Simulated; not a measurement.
The calculation's input:

```
crystal:
  periodic: [false, false, false]
  atoms:
    - {symbol: C, position_ang: [-1.349078, -0.754767, 2.163953]}
    - {symbol: O, position_ang: [-0.646073, -0.367736, 1.036341]}
    - {symbol: Y, position_ang: [0.381853, 0.212471, -0.611689]}
    - {symbol: N, position_ang: [1.509808, 2.051457, -0.616539]}
    - {symbol: N, position_ang: [0.367242, -0.998809, -2.396541]}
    - {symbol: H, position_ang: [-1.540186, 0.095593, 2.832770]}
    - {symbol: H, position_ang: [-2.321569, -1.193039, 1.901410]}
    - {symbol: H, position_ang: [-0.796311, -1.508144, 2.741217]}
    - {symbol: H, position_ang: [2.053713, 2.426405, -1.385574]}
    - {symbol: H, position_ang: [1.608802, 2.715864, 0.141867]}
    - {symbol: H, position_ang: [0.844723, -0.799808, -3.268431]}
    - {symbol: H, position_ang: [-0.112944, -1.879507, -2.538793]}
basis:
  gaussian: {orbitals: def2-TZVPP}
hamiltonian: {xc: pbe0, dispersion: d4}
output: {orbitals: {seedname: orbitals}}
```

Command:

```sh
dft run in.yaml --threads 4 --pin off --events-out ev --progress --plain --max-ram 10444MiB
```

Geometry: PBE0-D4/def2-TZVP; core potentials replace the inner electrons of Y.

All numbers below come from RKS PBE0-D4/def2-TZVPP.

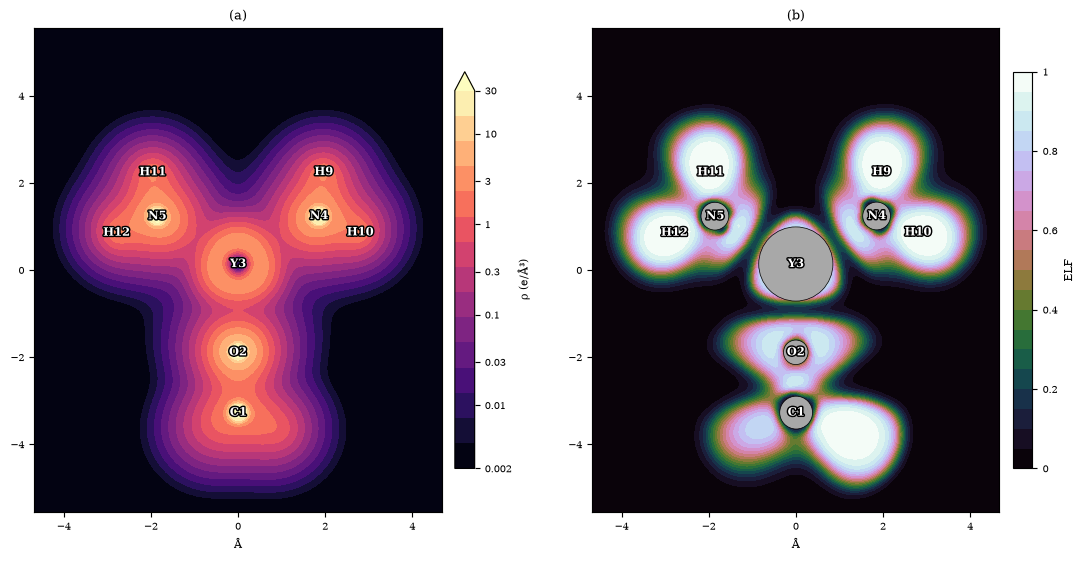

CH7N2OY. (a) electron density; (b) electron localisation function on the plane of atoms O2, Y3 and N4. Grey discs cover the atomic cores in the ELF map.

Q: Read the bonding off the picture.

A: The plane passes through C, O, Y, N and H nuclei. C–O (1.38 Å): the density is about 2.2 e/Å³ at the midpoint, with its minimum of 1.9 e/Å³ about 0.5 Å from C; the ELF peaks at about 0.90 between the atoms: a polar covalent bond. Y–O (2.03 Å): the density is about 0.67 e/Å³ at the midpoint; the ELF peaks at about 0.80 in the valence shell of O, 0.5 Å from its nucleus, and drops to about 0.15 between the two atoms: a largely ionic contact. Y–N (2.16 Å): ρ at the midpoint is about 0.61 e/Å³; the ELF peaks at about 0.90 in the valence shell of N, 0.6 Å from its nucleus, and drops to about 0.20 between the two atoms: a largely ionic contact. N–H (1.01 Å): ρ at the midpoint is about 2.8 e/Å³; the ELF climbs to about 1 towards the hydrogen, as it does in any bond to H (a covalent bond by its length).

Time and hardware: a run of the PBE0-D4/def2-TZVPP single point behind this (12 atoms in its input) took 8.5 s of wall time on 4 threads of AMD EPYC. The host was shared with other jobs. The program was a development build.
